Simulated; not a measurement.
# Structure of PbO

PbO (space group Pm3̄m, No. 221), a = 3.124 Å. Cell and atoms were relaxed with LDA.

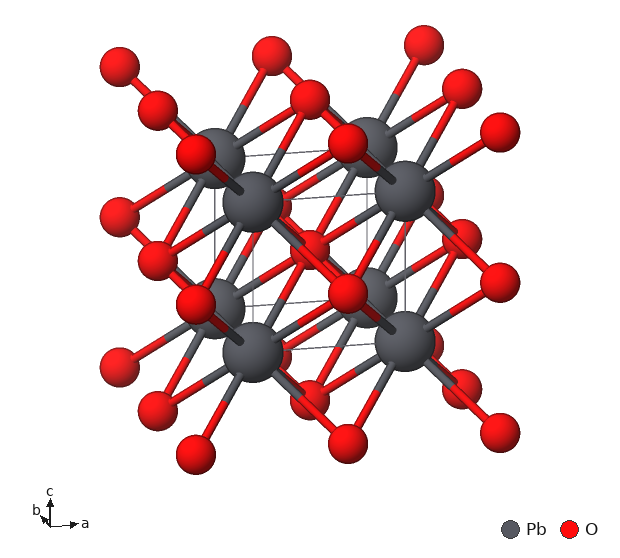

Atoms beyond the cell are drawn where they complete the neighbours of those inside.

**By how many O atoms is Pb surrounded, and in which shape?** Eight O, at the corners of a regular cube, 2.71 Å away.

**And seen from O: to which atoms is it bound?** To eight Pb.

**Which formula do these two numbers give?** Each Pb has 8 bonds to O and each O has 8 to Pb, so there is 8/8 = 1 O for each Pb: PbO.

The structure was constructed for the calculation and doesn't come from an experiment.

Cost of the run (cell relaxation, LDA, PbO, 2 atoms, k-mesh 8×8×8, cutoff 420 eV): 2.4 s of wall time on 4 threads of Arm Neoverse V2, shared host.
